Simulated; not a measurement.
# What BeMoS3 (built on the sites of a database entry of BaMoO3) distorts into, part 2 of 3

Aim: this structure of BeMoS3 (built on the sites of a database entry of BaMoO3) is to be tested for unstable modes, and one is followed downhill.

DFT PBEsol, scalar-relativistic, plane waves, PAW.

So far, highest frequency on the path or at a solved wavevector (cm⁻¹): step 2 (phonons on a q mesh) 522. Also lowest frequency on the path (cm⁻¹): step 2 -291.

The structure was built from a prototype and need not be the compound's stable phase.

## 6. Relaxing from the distorted cell

Starting from the lowest point found, all atoms and the cell are let go, so that strain and other modes of the same symmetry can join in.

input.yaml reads:

```yaml
crystal:
  lattice:
    - [4.6206887221, 0.0, 0.0]
    - [0.0, 4.6206887221, 0.0]
    - [0.0, 0.0, 4.6206887221]
  atoms:
    - { symbol: Be, position: [0.5, 0.5918183618, 0.5918183618] }
    - { symbol: Mo, position: [0.0, 0.0035214216, 0.0035214216] }
    - { symbol: S, position: [0.0, 0.495711757, -0.0160306178] }
    - { symbol: S, position: [0.0, -0.0160306178, 0.495711757] }
    - { symbol: S, position: [0.5, -0.0160306178, -0.0160306178] }
kpoints:
  mp_grid: { grid: [6, 6, 6] }
hamiltonian:
  xc: pbesol
scf:
  occupations: { method: methfessel_paxton, width: 0.15 }
output:
  forces: true
  stress: true
  eigenvalues: true
relax:
  adjacent_minimum: "off"
  f_tol: 0.002
  max_steps: 120
  cell: { stress_tol: 0.03 }
```

Launch:

```console
dft run input.yaml --threads 8 --pin off --max-ram 14336MiB --backend cpu --events-out ev --progress --plain --runs-dir out
```

Numbers of over 12 decimals in the logs are rounded to 6 here.

What it wrote:

```text
[...]
Crystal: 5 atoms, lattice volume = 98.655 Å³
Basis set: ecut = 420 eV, 1935 PW (Γ), exchange–correlation on 64×64×64 points (8 copies of the dense FFT grid, shifted against one another)
Bands: 22, of which v1, the nominal top of the filled ones, is band 17 counted from 1 (16 counted from 0)
Symmetry: 4 space group operations
[...]
k-points: 52 of 216 (time reversal used)
[...]
SCF iter   1: F=—  HF=-7640.902538 eV  |F-HF|=—  |Δ(HF+E_count)|=         —  Δρ=5.33e-3  dr2=5.07e-2  ethr=1.77e-3  ⟨swp⟩=5.8  Hψ=5508  notcnv=0
[...]
SCF iter   7: F=-7640.894192 eV  HF=-7640.894192 eV  |F-HF|=3.62e-9  |Δ(HF+E_count)|=   3.17e-8  S|Δr|=    0.00e0  Δρ=3.85e-6  dr2=2.70e-8  ethr=2.94e-10  ⟨swp⟩=5.1  Hψ=4074  notcnv=0
SCF 1 converged in 7 iterations: F = -7640.894192 eV  dr2 = 2.70e-8
[...]
relax step   1: F+E_penalty+E_count = -7640.89419224 eV  Δ(F+E_penalty+E_count) = +0.000e0 eV  max|allowed force component| = 1.162e0 eV/Å  Δτ_max = 0.0000 Å  P = +0.181 GPa  Ω = 98.655 Å³  (7 SCF iters, dr2 threshold 1.00e-7 eV, accepted)
Crystal: 5 atoms, lattice volume = 99.086 Å³
[...]
SCF iter   6: F=-7641.422394 eV  HF=-7641.422394 eV  |F-HF|=1.03e-7  |Δ(HF+E_count)|=   2.21e-6  S|Δr|=    0.00e0  Δρ=1.49e-5  dr2=4.73e-7  ethr=1.47e-9  ⟨swp⟩=3.7  Hψ=4927  notcnv=0
SCF 2 converged in 6 iterations: F = -7641.422394 eV  dr2 = 4.73e-7
relax step   2: F+E_penalty+E_count = -7641.42239441 eV  Δ(F+E_penalty+E_count) = -5.282e-1 eV  max|allowed force component| = 1.391e0 eV/Å  Δτ_max = 0.1907 Å  P = +0.245 GPa  Ω = 99.086 Å³  energy of the carried Pulay correction = -2.558e-5 eV  (6 SCF iters, dr2 threshold 5.00e-7 eV, accepted)
Crystal: 5 atoms, lattice volume = 99.432 Å³
[...]
SCF iter   7: F=-7641.938651 eV  HF=-7641.938651 eV  |F-HF|=8.47e-8  |Δ(HF+E_count)|=   2.28e-7  S|Δr|=    0.00e0  Δρ=1.06e-5  dr2=1.51e-7  ethr=1.47e-9  ⟨swp⟩=5.9  Hψ=4960  notcnv=0
SCF 3 converged in 7 iterations: F = -7641.938651 eV  dr2 = 1.51e-7
relax step   3: F+E_penalty+E_count = -7641.93865115 eV  Δ(F+E_penalty+E_count) = -5.163e-1 eV  max|allowed force component| = 6.092e-1 eV/Å  Δτ_max = 0.1948 Å  P = +1.648 GPa  Ω = 99.432 Å³  energy of the carried Pulay correction = -4.609e-5 eV  (7 SCF iters, dr2 threshold 5.00e-7 eV, accepted)
[... from here on, the SCF cycles and remarks between the steps are left out ...]
relax step   4: F+E_penalty+E_count = -7642.08160602 eV  Δ(F+E_penalty+E_count) = -1.430e-1 eV  max|allowed force component| = 1.436e0 eV/Å  Δτ_max = 0.1949 Å  P = +1.747 GPa  Ω = 102.388 Å³  energy of the carried Pulay correction = -2.182e-4 eV  (8 SCF iters, dr2 threshold 5.00e-7 eV, accepted)
relax step   5: F+E_penalty+E_count = -7642.40145529 eV  Δ(F+E_penalty+E_count) = -3.198e-1 eV  max|allowed force component| = 3.347e-1 eV/Å  Δτ_max = 0.1670 Å  P = -2.051 GPa  Ω = 105.230 Å³  energy of the carried Pulay correction = -3.789e-4 eV  (8 SCF iters, dr2 threshold 5.00e-7 eV, accepted)
relax step   6: F+E_penalty+E_count = -7642.50959432 eV  Δ(F+E_penalty+E_count) = -1.081e-1 eV  max|allowed force component| = 5.276e-1 eV/Å  Δτ_max = 0.1277 Å  P = +2.453 GPa  Ω = 102.305 Å³  energy of the carried Pulay correction = -2.134e-4 eV  (8 SCF iters, dr2 threshold 5.00e-7 eV, accepted)
relax step   7: F+E_penalty+E_count = -7642.55959349 eV  Δ(F+E_penalty+E_count) = -5.000e-2 eV  max|allowed force component| = 3.079e-1 eV/Å  Δτ_max = 0.0647 Å  P = +0.248 GPa  Ω = 104.841 Å³  energy of the carried Pulay correction = -3.572e-4 eV  (8 SCF iters, dr2 threshold 5.00e-7 eV, accepted)
relax step   8: F+E_penalty+E_count = -7642.58881947 eV  Δ(F+E_penalty+E_count) = -2.923e-2 eV  max|allowed force component| = 2.036e-1 eV/Å  Δτ_max = 0.0556 Å  P = -0.971 GPa  Ω = 105.661 Å³  energy of the carried Pulay correction = -4.029e-4 eV  (6 SCF iters, dr2 threshold 5.00e-7 eV, accepted)
relax step   9: F+E_penalty+E_count = -7642.49737829 eV  Δ(F+E_penalty+E_count) = +9.144e-2 eV  max|allowed force component| = 7.444e-1 eV/Å  Δτ_max = 0.1954 Å  P = -2.434 GPa  Ω = 104.904 Å³  energy of the carried Pulay correction = -3.607e-4 eV  (6 SCF iters, dr2 threshold 5.00e-7 eV, rejected (line search))
relax step  10: F+E_penalty+E_count = -7642.62428750 eV  Δ(F+E_penalty+E_count) = -3.547e-2 eV  max|allowed force component| = 1.033e-1 eV/Å  Δτ_max = 0.0821 Å  P = -0.519 GPa  Ω = 103.548 Å³  energy of the carried Pulay correction = -2.844e-4 eV  (10 SCF iters, accepted)
relax step  11: F+E_penalty+E_count = -7642.63412748 eV  Δ(F+E_penalty+E_count) = -9.840e-3 eV  max|allowed force component| = 1.250e-1 eV/Å  Δτ_max = 0.0328 Å  P = -0.340 GPa  Ω = 102.879 Å³  energy of the carried Pulay correction = -2.462e-4 eV  (5 SCF iters, dr2 threshold 5.00e-7 eV, accepted)
relax step  12: F+E_penalty+E_count = -7642.63907789 eV  Δ(F+E_penalty+E_count) = -4.950e-3 eV  max|allowed force component| = 6.125e-2 eV/Å  Δτ_max = 0.0086 Å  P = -0.060 GPa  Ω = 102.285 Å³  energy of the carried Pulay correction = -2.123e-4 eV  (5 SCF iters, dr2 threshold 5.00e-7 eV, accepted)
relax step  13: F+E_penalty+E_count = -7642.64033388 eV  Δ(F+E_penalty+E_count) = -1.256e-3 eV  max|allowed force component| = 3.250e-2 eV/Å  Δτ_max = 0.0067 Å  P = +0.091 GPa  Ω = 101.931 Å³  energy of the carried Pulay correction = -1.919e-4 eV  (5 SCF iters, dr2 threshold 5.00e-7 eV, accepted)
relax step  14: F+E_penalty+E_count = -7642.64045044 eV  Δ(F+E_penalty+E_count) = -1.166e-4 eV  max|allowed force component| = 3.654e-2 eV/Å  Δτ_max = 0.0101 Å  P = +0.131 GPa  Ω = 101.860 Å³  energy of the carried Pulay correction = -1.878e-4 eV  (5 SCF iters, dr2 threshold 7.08e-8 eV, accepted)
relax step  15: F+E_penalty+E_count = -7642.64066584 eV  Δ(F+E_penalty+E_count) = -2.154e-4 eV  max|allowed force component| = 3.813e-3 eV/Å  Δτ_max = 0.0060 Å  P = -0.053 GPa  Ω = 101.975 Å³  energy of the carried Pulay correction = -1.944e-4 eV  (5 SCF iters, dr2 threshold 8.35e-8 eV, accepted)
relax step  16: F+E_penalty+E_count = -7642.64067982 eV  Δ(F+E_penalty+E_count) = -1.398e-5 eV  max|allowed force component| = 3.234e-3 eV/Å  Δτ_max = 0.0005 Å  P = +0.010 GPa  Ω = 101.917 Å³  energy of the carried Pulay correction = -1.911e-4 eV  (4 SCF iters, dr2 threshold 2.18e-8 eV, accepted)
relax step  17: F+E_penalty+E_count = -7642.64068119 eV  Δ(F+E_penalty+E_count) = -1.368e-6 eV  max|allowed force component| = 2.133e-4 eV/Å  Δτ_max = 0.0004 Å  P = +0.001 GPa  Ω = 101.930 Å³  energy of the carried Pulay correction = -1.918e-4 eV  (4 SCF iters, dr2 threshold 6.54e-10 eV, accepted)
Basis set: ecut = 420 eV, 1971 PW (Γ), exchange–correlation on 60×72×72 points (8 copies of the dense FFT grid, shifted against one another)
[...]
SCF iter   6: F=-7642.641282 eV  HF=-7642.641282 eV  |F-HF|=0.00e0  |Δ(HF+E_count)|=  1.82e-12  S|Δr|=    0.00e0  Δρ=4.22e-8  dr2=2.59e-12  ethr=1.00e-12  ⟨swp⟩=6.3  Hψ=5453  notcnv=0
SCF 18 converged in 6 iterations: F = -7642.641282 eV  dr2 = 2.59e-12
relax step  18: F+E_penalty+E_count = -7642.64128174 eV  Δ(F+E_penalty+E_count) = -6.005e-4 eV  max|allowed force component| = 3.210e-4 eV/Å  Δτ_max = 0.0000 Å  P = +0.012 GPa  Ω = 101.930 Å³  stress off target by 2.94e-2 GPa  SCF on the basis re-selected at this cell (its energy is not comparable with the rows above)  (6 SCF iters)
basis re-selected at this cell: Δ(F+E_penalty+E_count) = -6.005e-4 eV, ΔP = +0.012 GPa vs the last step (what re-selecting the basis moved, of the pressure what is left beyond the Pulay correction that the steps carried, after the strain that the cell walked since its last selection, with what the two solves' SCF thresholds leave and, on support functions, any second-order correction that the steps lacked; it is no measure of the basis error at this ecutwfc). The dense FFT grid was sized anew with the basis: this SCF ran on 30×36×36 points, the steps before it on 32×32×32, so part of this shift can come from that change (see relax.cell in the input reference). [rest of the remark cut]
SCF converged after 6 iterations
[...]
Free energy (F): -7642.641282 eV
[...]
Internal energy: -7642.645476 eV  (E = F + TS)
E sigma→0 (E₀):  -7642.642330 eV
Entropy (-TS):   0.004194 eV (0.839 meV/atom)
Fermi energy:    6.841417 eV
[...]
--- Forces (eV/Å), atoms counted from 1 ---
  atom   1  Be     0.00000000     0.00032084     0.00032084
  atom   2  Mo     0.00000000     0.00011438     0.00011438
  atom   3  S      0.00000000    -0.00018456     0.00004877
  atom   4  S     -0.00000000     0.00004877    -0.00018456
  atom   5  S     -0.00000000    -0.00030001    -0.00030001
  max |Σ_I F_I| component: 5.81e-7 eV/Å
--- Stress (GPa, compression-positive) ---
       -0.000554      -0.000000      -0.000000
       -0.000000       0.018579       0.010797
       -0.000000       0.010797       0.018579
  P = ⅓ Tr σ = 0.0122 GPa (0.122 kbar)
--- Band table (eV; the first three rows and the last of 52) ---
  k-point 0: bands = [... 13 lower, 4.5036, 4.7243, 5.5902, 5.7249, 6.0339, 7.1423, 7.8870, 8.2132, ... 1 higher]
  k-point 1: bands = [... 13 lower, 4.7173, 4.9099, 5.3145, 5.5644, 6.3386, 7.1548, 7.7657, 8.2396, ... 1 higher]
  k-point 2: bands = [... 13 lower, 4.4602, 4.8318, 5.4883, 5.5688, 6.8320, 7.3309, 7.9386, 8.3226, ... 1 higher]
  k-point 51: bands = [... 13 lower, 4.0402, 6.0009, 6.6416, 6.7282, 8.1587, 8.4669, 9.7110, 10.3652, ... 1 higher]
--- Relaxed structure (17 steps of the walk, 16 accepted, 1 SCFs on fresh bases) ---
  F+E_penalty+E_count = -7642.64128174 eV   max|allowed force component| = 3.210e-4 eV/Å   (the final SCF, on the basis selected at the relaxed cell)
  cell:  # Å, volume = 101.9298 Å³
    - [4.384075, 0, 0]
    - [0, 4.823869, 0.140406]
    - [0, 0.140406, 4.823869]
  atoms:
    - { symbol: Be, position: [0.500000, 0.714275, 0.714275] }
    - { symbol: Mo, position: [0, -0.00596932, -0.00596932] }
    - { symbol: S, position: [0, 0.469160, -0.125076] }
    - { symbol: S, position: [0, -0.125076, 0.469160] }
    - { symbol: S, position: [0.500000, 0.00660151, 0.00660151] }
```

Elapsed: 21 s, on 8 threads of Intel Xeon Platinum 8559C (Emerald Rapids), shared host; peak memory 0.59 GiB; 2.3 min of CPU time.

Relaxation path:

```tsv
step	energy less that of the first step (eV)	largest force component (eV/Å)	pressure (GPa)	volume (Å³)
1	0.0000	1.1620	0.18	98.66
2	-0.5282	1.3910	0.25	99.09
3	-1.0445	0.6092	1.65	99.43
4	-1.1874	1.4360	1.75	102.39
5	-1.5073	0.3347	-2.05	105.23
6	-1.6154	0.5276	2.45	102.30
7	-1.6654	0.3079	0.25	104.84
8	-1.6946	0.2036	-0.97	105.66
9	-1.6032	0.7444	-2.43	104.90
10	-1.7301	0.1033	-0.52	103.55
11	-1.7399	0.1250	-0.34	102.88
12	-1.7449	0.0612	-0.06	102.29
13	-1.7461	0.0325	0.09	101.93
14	-1.7463	0.0365	0.13	101.86
15	-1.7465	0.0038	-0.05	101.98
16	-1.7465	0.0032	0.01	101.92
17	-1.7465	0.0002	0.00	101.93
18*	-1.7471	0.0003	0.01	101.93
```

Relaxation steps marked * repeat the geometry before them on a plane-wave basis chosen anew for their cell, so energy and pressure can jump there. Relaxation step 9 was tried and not accepted.

The run keeps the 4 symmetry operations that it works with, so distortions that break them were not tested.

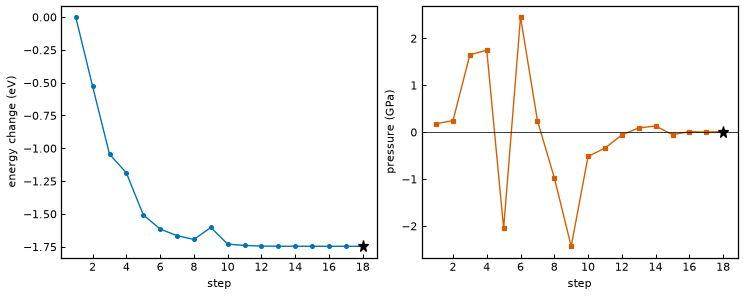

Energy and pressure along the relaxation. Stars mark steps on a basis chosen anew.

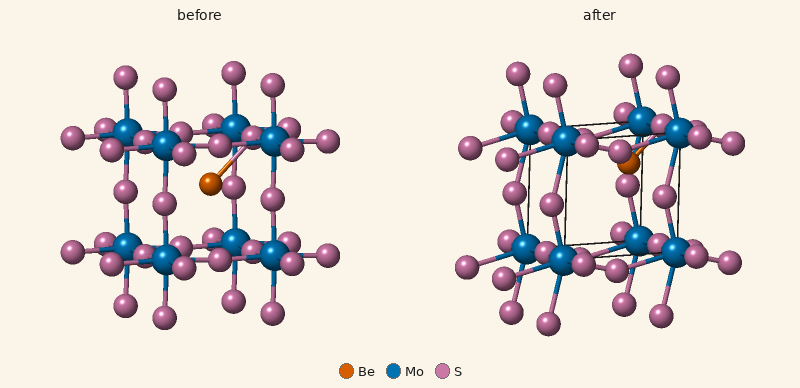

The structure before and after the relaxation, drawn at the same scale.

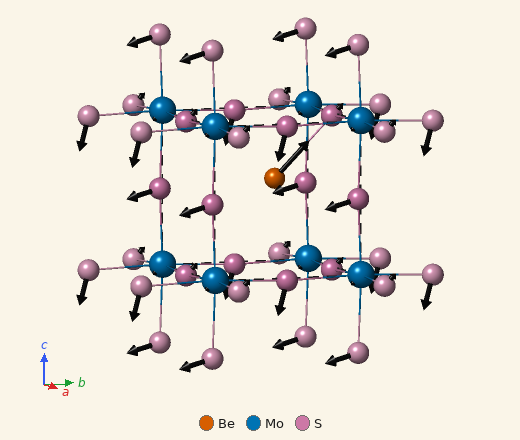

Displacements in the relaxation, exaggerated, measured against the changing cell; the longest in the cell stands for 0.86 Å. Some periodic images of atoms are drawn too.

```tsv
conventional cell, symmetrised	before	after	change
a (Å)	4.621	4.384	-5.1 %
b (Å)	6.535	6.623	+1.4 %
c (Å)	6.535	7.021	+7.4 %
volume (Å³/atom)	19.73	20.39	+3.3 %
```

The atoms that moved most (Å, as changes of fractional coordinates times the final cell):

```tsv
atom	dx	dy	dz	length
Be1	0.000	0.608	0.608	0.860
S3	0.000	-0.143	-0.530	0.549
S4	0.000	-0.530	-0.143	0.549
S5	0.000	0.112	0.112	0.159
Mo2	0.000	-0.047	-0.047	0.067
```

This step gave:

```
pressure        : 0.01220 GPa
volume per atom : 20.39 Å³
```

The distorted start has space group Amm2; the relaxation ends in Amm2.

## 7. The new phase in its own primitive cell

The relaxed structure is symmetrised, reduced to its primitive cell and relaxed tightly, as its phonons need.

input.yaml reads:

```yaml
crystal:
  lattice:
    - [4.3840753097, 0.0, 0.0]
    - [0.0, 3.311708398, 3.510272866]
    - [0.0, -3.311708398, 3.510272866]
  atoms:
    - { symbol: Be, position: [0.5, 0.7142746542, 0.7142746542] }
    - { symbol: Mo, position: [0.0, 0.9940306821, 0.9940306821] }
    - { symbol: S, position: [0.0, 0.4691597694, 0.8749236896] }
    - { symbol: S, position: [0.0, 0.8749236896, 0.4691597694] }
    - { symbol: S, position: [0.5, 0.0066015094, 0.0066015094] }
kpoints:
  mp_grid: { grid: [8, 6, 6] }
hamiltonian:
  xc: pbesol
scf:
  occupations: { method: methfessel_paxton, width: 0.15 }
output:
  forces: true
  stress: true
  eigenvalues: true
relax:
  adjacent_minimum: "off"
  f_tol: 0.001
  max_steps: 60
  cell: { stress_tol: 0.01 }
```

What it wrote:

```text
[...]
Crystal: 5 atoms, lattice volume = 101.930 Å³
Basis set: ecut = 420 eV, 1971 PW (Γ), exchange–correlation on 60×72×72 points (8 copies of the dense FFT grid, shifted against one another)
Bands: 22, of which v1, the nominal top of the filled ones, is band 17 counted from 1 (16 counted from 0)
Symmetry: 4 space group operations
[...]
k-points: 65 of 288 (time reversal used)
[...]
cell:  # Å, volume = 103.8383 Å³
    - [4.409152, 0.0, 0.0]
    - [0.0, 3.237211, 3.637488]
    - [0.0, -3.237211, 3.637488]
  atoms:
    - { symbol: Be, position: [0.5, 0.709905, 0.709905] }
    - { symbol: Mo, position: [0, 1.000506, 1.000506] }
    - { symbol: S, position: [0, 0.472899, 0.886790] }
    - { symbol: S, position: [0, 0.886790, 0.472899] }
    - { symbol: S, position: [0.5, -0.011110, -0.011110] }
[key lines of the parts left out:]
SCF converged after 6 iterations
Free energy (F): -7642.616974 eV
Fermi energy:    6.655033 eV
P = ⅓ Tr σ = 0.0019 GPa (0.019 kbar)
```

Elapsed: 14 s, on 8 threads; peak memory 0.61 GiB.

Relaxation path:

```tsv
step	energy less that of the first step (eV)	largest force component (eV/Å)	pressure (GPa)	volume (Å³)
1	0.0000	0.1060	0.16	101.93
2	-0.0025	0.0870	-0.01	102.06
3	-0.0046	0.0954	-0.08	102.34
4	-0.0079	0.0854	-0.14	103.16
5	-0.0086	0.0976	-0.36	104.09
6	-0.0118	0.0173	0.00	103.74
7	-0.0119	0.0139	-0.05	103.92
8	-0.0119	0.0308	0.07	103.82
9	-0.0119	0.0055	-0.02	103.84
10	-0.0119	0.0004	0.00	103.84
11*	-0.0121	0.0005	0.00	103.84
```

Relaxation steps marked * repeat the geometry before them on a plane-wave basis chosen anew for their cell, so energy and pressure can jump there.

The run keeps the 4 symmetry operations that it works with, so distortions that break them were not tested.

```tsv
conventional cell, symmetrised	before	after	change
a (Å)	4.384	4.409	+0.6 %
b (Å)	6.623	6.474	-2.2 %
c (Å)	7.021	7.275	+3.6 %
volume (Å³/atom)	20.39	20.77	+1.9 %
```

The atoms that moved most (Å, as changes of fractional coordinates times the final cell):

```tsv
atom	dx	dy	dz	length
S5	0.000	0.000	-0.129	0.129
S3	0.000	-0.026	0.057	0.063
S4	0.000	0.026	0.057	0.063
Mo2	0.000	0.000	0.047	0.047
Be1	0.000	0.000	-0.032	0.032
```

This step gave:

| Property | Result |
| --- | --- |
| pressure | 0.001913 GPa |
| volume per atom | 20.77 Å³ |

The largest force component left is 0.48 meV/Å and the pressure is 0.002 GPa, within the tolerances set. The cell now holds 20.77 Å³/atom.

(Continued in part 3 of 3.)

[Logs are printed without paths, hosts, clocks, repeated set-up lines and the standing remarks that a program may print on its own settings, such as how far it seeks lower states.]

[Hosts, paths, dates, database ids (printed as entryN), source tags and the programs' standing remarks are cut or masked in the printed files.]
